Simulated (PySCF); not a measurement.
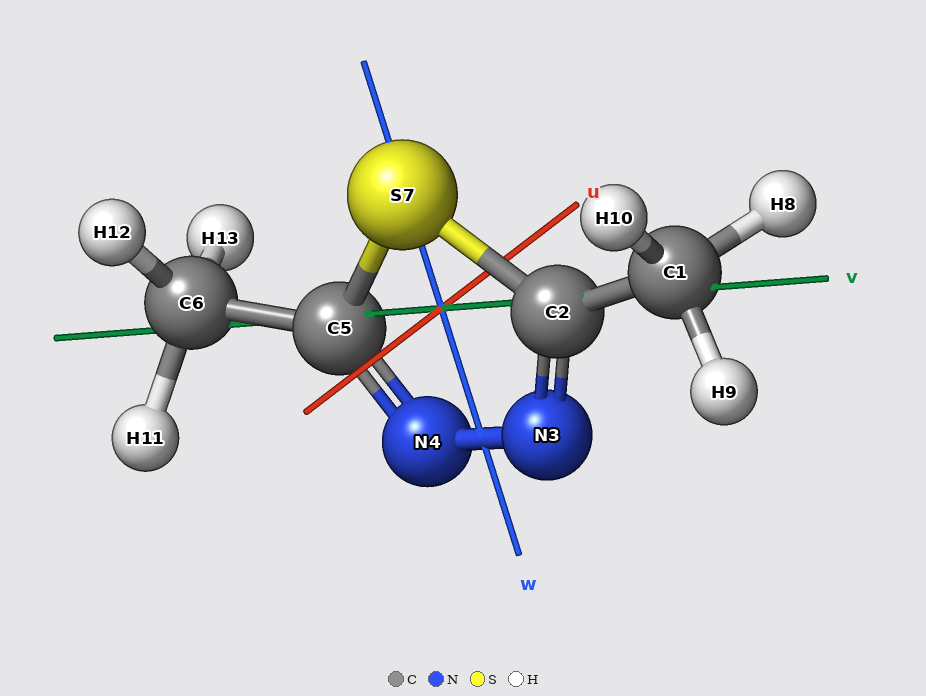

The lines u, v and w are the principal axes of the static dipole polarisability. Geometry: a distorted geometry made from a computed GFN2-xTB structure, not a minimum. Computed with CAM-B3LYP/def2-SVPD (PySCF 2.14.0).

Question. Along which axis is the molecule most polarisable, and along which least?

Answer. Most along v (nearly parallel to the N3–N4 bond), least along u.

Question. Give the three principal values.

Answer. u 60.9, v 110.8, w 83.8 bohr³; mean 85.2, anisotropy 43.3 bohr³.

Time and hardware: the TDDFT CAM-B3LYP/def2-SVPD run behind this (13 atoms in its input) took 67 s (wall time) on one thread (processor not recorded).
